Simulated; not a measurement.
# Layer-resolved density of states of Y/Rh(111)

The density of states of Y/Rh(111), projected onto the atoms of each layer (PBE, 6 × 6 k-points in the plane). Symbols along the top name the layers, the dashed line is the Fermi level. The brightest or darkest 1 % of values share one colour.

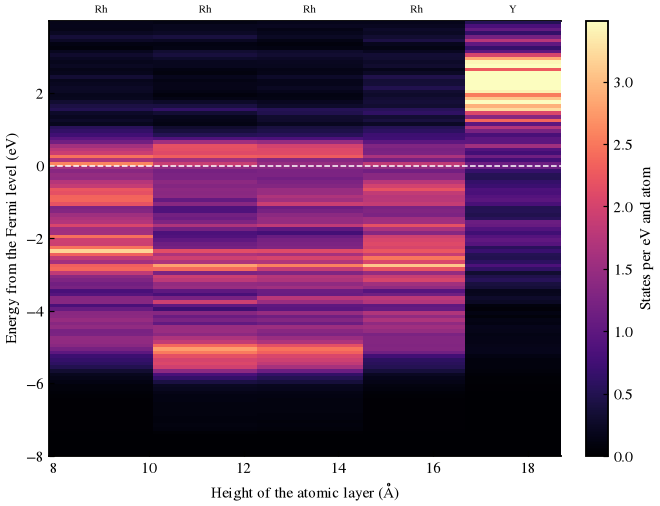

Within 1 eV of the Fermi level the Rh layer at 9.0 Å has the most states, 1.71 per eV and atom, and the Y layer at 17.7 Å (one atom a cell, where full layers have four) the fewest, 0.90. There is one Y atom to 25.0 Å² of surface. Y sits on the upper face alone, in fcc hollows; whether it would rather sit elsewhere isn't told here. The lower face is bare.

Unless a measurement is named, the values are calculated.

Measured cost: 4.5 min on 4 threads of Arm Neoverse V1, shared host (relaxation of atoms and DOS, PBE, YRh16, 17 atoms, k-mesh 6×6×1, cutoff 420 eV).
